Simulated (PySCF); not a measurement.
Geometry relaxation of BF (charge +1)

- system: BF (13768-60-0), charge +1, multiplicity 2
- method: B3LYP/def2-TZVP, UKS (PySCF 2.14.0)

The atoms were displaced at random from an optimised geometry. The geometry is that of the parent species in another charge or spin state. Figures and captions count atoms from 1; the log counts them from 0 in places.

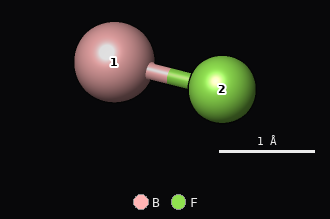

Fig. 1: The starting structure (ball-and-stick view, seen at a tilt; atoms are numbered from 1 in the order of the input). Bond lengths as drawn: B–F 1.29 Å.

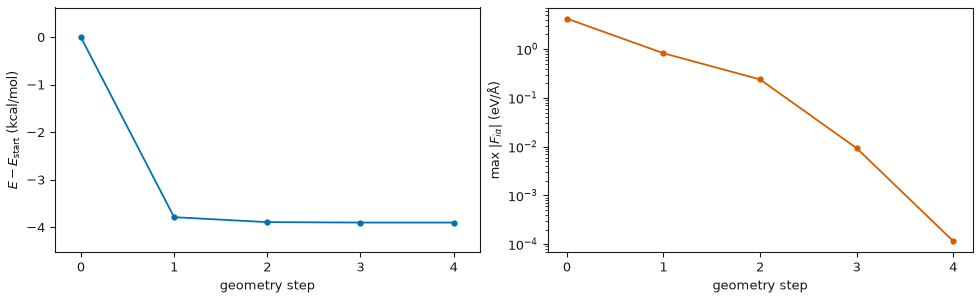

Fig. 2: Progress of the relaxation, step by step (steps are counted from 0).

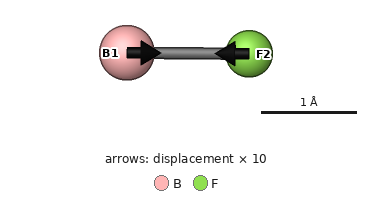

Fig. 3: The starting structure with the displacements as black arrows, magnified 10 times (ball-and-stick view, seen at a tilt). The two geometries are laid on each other by the best rigid fit. The largest moves after the best rigid fit, 0.037 Å, are those of B1 and F2. By element the largest moves are F 0.037 Å, B 0.037 Å. Among the contacts that change: B1–F2 1.289 → 1.215 Å. The energy falls by 3.90 kcal/mol in 4 geometry steps. Largest force component: 4.2 eV/Å at the start, 0.00012 eV/Å at the end. (Atoms are counted from 1 in the order of the input.)

The input that produced these results follows, with the program's output.

## Input (run.py)
```python
from pyscf import gto, dft, symm
from pyscf.hessian import thermo
from pyscf.geomopt.geometric_solver import kernel as optimise

mol = gto.Mole()
mol.atom = '''
B        0.032970       0.009918      -0.031262
F       -0.046188       0.008546       1.254821
'''
mol.verbose = 3
mol.max_memory = 1860
mol.spin = 1
mol.basis = 'def2-tzvp'
mol.charge = 1
mol.build()

myscf = dft.UKS(mol, xc='b3lyp')
myscf.conv_tol = 1e-10
myscf.grids.level = 4
myscf = myscf.newton()
converged, mol_eq = optimise(myscf, maxsteps=80)
print('converged:', converged)
print(mol_eq.tostring())

myscf.reset(mol_eq)
mol = mol_eq
myscf.kernel()
etot = myscf.e_tot
print('Final energy', etot)
hess = myscf.Hessian().kernel()
modes = thermo.harmonic_analysis(mol, hess)
thermo.dump_normal_mode(mol, modes)
symm.geom.TOLERANCE = 1e-3  # for the symmetry number
th = thermo.thermo(myscf, modes['freq_au'], 298.15, 101325)
thermo.dump_thermo(mol, th)
```

Launched with:
```bash
OMP_NUM_THREADS=1 python run.py
```

## The program's output
```
#|     Arguments passed to driver run_optimizer():      |#
customengine              <pyscf.geomopt.geometric_solver.PySCFEngine object>
maxiter                   80
----------------------------------------------------------
Custom engine selected.
Bonds will be generated from interatomic distances less than 1.20 times sum of covalent radii
6 internal coordinates being used (instead of 6 Cartesians)
Internal coordinate system (atoms numbered from 1):
Distance 1-2
Translation-X 1-2
Translation-Y 1-2
Translation-Z 1-2
Rotation-A 1-2
Rotation-B 1-2
Rotation-C 1-2
<class 'geometric.internal.Distance'> : 1
<class 'geometric.internal.TranslationX'> : 1
<class 'geometric.internal.TranslationY'> : 1
<class 'geometric.internal.TranslationZ'> : 1
<class 'geometric.internal.RotationA'> : 1
<class 'geometric.internal.RotationB'> : 1
<class 'geometric.internal.RotationC'> : 1
> ===== Optimization Info: ====
> Job type: Energy minimization
> Maximum number of optimization cycles: 80
> Initial / maximum trust radius (Angstrom): 0.100 / 0.300
> Convergence Criteria:
> Will converge when all 5 criteria are reached:
>  |Delta-E| < 1.00e-06
>  RMS-Grad  < 3.00e-04
>  Max-Grad  < 4.50e-04
>  RMS-Disp  < 1.20e-03
>  Max-Disp  < 1.80e-03
> === End Optimization Info ===

Geometry optimization cycle 1
Cartesian coordinates (Angstrom)
 Atom        New coordinates             dX        dY        dZ
   B   0.032970   0.009918  -0.031262    0.000000  0.000000  0.000000
   F  -0.046188   0.008546   1.254821    0.000000  0.000000  0.000000

WARN: Mole.unit (angstrom) is changed to Bohr

WARN: HOMO -0.273428452912562 >= LUMO -0.273428452912562

converged SCF energy = -124.309994778741  <S^2> = 0.75234934  2S+1 = 2.002348
--------------- SecondOrderUKS_Scanner gradients ---------------
         x                y                z
0 B     0.0050630123     0.0000877594    -0.0822582996
1 F    -0.0050639680    -0.0000876378     0.0822574284
----------------------------------------------
cycle 1: E = -124.309994779  dE = -124.31  norm(grad) = 0.11655
Step    0 : Gradient = 8.241e-02/8.241e-02 (rms/max) Energy = -124.3099947787
Hessian Eigenvalues: 5.00000e-02 5.00000e-02 5.00000e-02 ... 5.00000e-02 5.00000e-02 7.04856e-01

Geometry optimization cycle 2
Cartesian coordinates (Angstrom)
 Atom        New coordinates             dX        dY        dZ
   B   0.031068   0.009885  -0.000376   -0.001902 -0.000033  0.030886
   F  -0.044265   0.008576   1.223953    0.001923  0.000030 -0.030868
converged SCF energy = -124.31602973321  <S^2> = 0.75215416  2S+1 = 2.002153
--------------- SecondOrderUKS_Scanner gradients ---------------
         x                y                z
0 B     0.0009881600     0.0000171702    -0.0160583311
1 F    -0.0009889691    -0.0000170922     0.0160587334
----------------------------------------------
cycle 2: E = -124.316029733  dE = -0.00603495  norm(grad) = 0.0227532
Step    1 : Displace = 3.094e-02/3.094e-02 (rms/max) Trust = 1.000e-01 (=) Grad = 1.609e-02/1.609e-02 (rms/max) E (change) = -124.3160297332 (-6.035e-03) Quality = 1.253
Hessian Eigenvalues: 5.00000e-02 5.00000e-02 5.00000e-02 ... 5.00000e-02 5.00000e-02 5.67253e-01

Geometry optimization cycle 3
Cartesian coordinates (Angstrom)
 Atom        New coordinates             dX        dY        dZ
   B   0.030604   0.009877   0.007109   -0.000463 -0.000008  0.007484
   F  -0.043781   0.008583   1.216458    0.000484  0.000006 -0.007495
converged SCF energy = -124.316196544523  <S^2> = 0.75210871  2S+1 = 2.0021076
--------------- SecondOrderUKS_Scanner gradients ---------------
         x                y                z
0 B    -0.0002865827    -0.0000049810     0.0046607565
1 F     0.0002859047     0.0000050639    -0.0046612969
----------------------------------------------
cycle 3: E = -124.316196545  dE = -0.000166811  norm(grad) = 0.00660411
Step    2 : Displace = 7.504e-03/7.504e-03 (rms/max) Trust = 1.414e-01 (+) Grad = 4.670e-03/4.670e-03 (rms/max) E (change) = -124.3161965445 (-1.668e-04) Quality = 0.731
Hessian Eigenvalues: 5.00000e-02 5.00000e-02 5.00000e-02 ... 5.00000e-02 5.00000e-02 7.31898e-01

Geometry optimization cycle 4
Cartesian coordinates (Angstrom)
 Atom        New coordinates             dX        dY        dZ
   B   0.030707   0.009878   0.005428    0.000102  0.000002 -0.001681
   F  -0.043873   0.008580   1.218148   -0.000092 -0.000003  0.001690
converged SCF energy = -124.316210808345  <S^2> = 0.75211925  2S+1 = 2.0021181
--------------- SecondOrderUKS_Scanner gradients ---------------
         x                y                z
0 B     0.0000112679     0.0000002016    -0.0001816860
1 F    -0.0000119685    -0.0000001192     0.0001813282
----------------------------------------------
cycle 4: E = -124.316210808  dE = -1.42638e-05  norm(grad) = 0.000257216
Step    3 : Displace = 1.688e-03/1.688e-03 (rms/max) Trust = 1.414e-01 (=) Grad = 1.819e-04/1.820e-04 (rms/max) E (change) = -124.3162108083 (-1.426e-05) Quality = 0.957
Hessian Eigenvalues: 4.99999e-02 5.00000e-02 5.00000e-02 ... 5.00000e-02 5.00000e-02 7.60404e-01

Geometry optimization cycle 5
Cartesian coordinates (Angstrom)
 Atom        New coordinates             dX        dY        dZ
   B   0.030701   0.009878   0.005494   -0.000006 -0.000000  0.000066
   F  -0.043853   0.008578   1.218089    0.000020 -0.000001 -0.000059
converged SCF energy = -124.316210830152  <S^2> = 0.75211865  2S+1 = 2.0021175
--------------- SecondOrderUKS_Scanner gradients ---------------
         x                y                z
0 B     0.0000000704     0.0000000216    -0.0000022537
1 F    -0.0000007695     0.0000000610     0.0000018890
----------------------------------------------
cycle 5: E = -124.31621083  dE = -2.18069e-08  norm(grad) = 3.04121e-06
Step    4 : Displace = 6.328e-05/6.328e-05 (rms/max) Trust = 2.000e-01 (+) Grad = 2.150e-06/2.255e-06 (rms/max) E (change) = -124.3162108302 (-2.181e-08) Quality = 1.002
Hessian Eigenvalues: 4.99999e-02 5.00000e-02 5.00000e-02 ... 5.00000e-02 5.00000e-02 7.60404e-01
Converged! =D

converged: True
B           0.03070072        0.00987826        0.00549420
F          -0.04385259        0.00857815        1.21808936

WARN: HOMO -0.273028432480103 >= LUMO -0.273028432480103

converged SCF energy = -124.316210830146  <S^2> = 0.75211863  2S+1 = 2.0021175
Final energy -124.31621083014642
Mode                                 0
Irrep
Freq [cm^-1]                     1699.1398
Reduced mass [au]                  12.8127
Force const [Dyne/A]               21.7946
Char temp [K]                    2444.6838
Normal mode                   x     y     z
       0   B                 0.01  0.00 -0.24
       1   F                -0.01 -0.00  0.14
temperature 298.1500 [K]
pressure 101325.00 [Pa]
Rotational constants [GHz] inf 49.69840 49.69840
Symmetry number 1
Zero-point energy (ZPE) 0.00387 [Eh]   10163.113 [J/mol]
                           tot       elec      trans        rot        vib
Entropy [J/mol/K]       205.328      5.763    151.085     48.459      0.021
Cv [J/mol/K]             20.940      0.000     12.472      8.314      0.154
Cp [J/mol/K]             29.254      0.000     20.786      8.314      0.154
Internal energy [J/mol]                      3718.434   2478.956  10168.700
Internal energy [Eh]   -124.30998  -124.31621
Enthalpy [J/mol]                             6197.391   2478.956  10168.700
Enthalpy [Eh]          -124.30903
Gibbs free energy [J/mol]                  -38848.481 -11969.233  10162.431
Gibbs free energy [Eh] -124.33235
```

## Trajectory as extended XYZ (Å, eV, eV/Å), 5 frames, from step=0 to step=4
```
2
Properties=species:S:1:pos:R:3:forces:R:3 step=0 energy=-3382.64728
B     0.0330    0.0099   -0.0313   -0.2604  -0.0045   4.2299
F    -0.0462    0.0085    1.2548    0.2604   0.0045  -4.2298
2
Properties=species:S:1:pos:R:3:forces:R:3 step=1 energy=-3382.81150
B     0.0311    0.0099   -0.0004   -0.0508  -0.0009   0.8258
F    -0.0443    0.0086    1.2240    0.0509   0.0009  -0.8258
2
Properties=species:S:1:pos:R:3:forces:R:3 step=2 energy=-3382.81604
B     0.0306    0.0099    0.0071    0.0147   0.0003  -0.2397
F    -0.0438    0.0086    1.2165   -0.0147  -0.0003   0.2397
2
Properties=species:S:1:pos:R:3:forces:R:3 step=3 energy=-3382.81643
B     0.0307    0.0099    0.0054   -0.0006   0.0000   0.0093
F    -0.0439    0.0086    1.2181    0.0006   0.0000  -0.0093
2
Properties=species:S:1:pos:R:3:forces:R:3 step=4 energy=-3382.81643
B     0.0307    0.0099    0.0055    0.0000   0.0000   0.0001
F    -0.0439    0.0086    1.2181    0.0000   0.0000  -0.0001
```

## Results in brief

- outcome: converged
- total energy: −124.316211 hartree
- basis functions: 62
- ⟨S²⟩: 0.752
- zero-point energy: 0.003871 hartree
- wavenumbers, lowest and highest: 1699 cm⁻¹
- hardware: 1 thread of Intel Xeon (Sapphire Rapids), 16 GiB of memory available, shared host
- wall time: 61 s
- peak memory: 0.92 GiB

Also noted for this run: dipole of an ion depends on the origin.
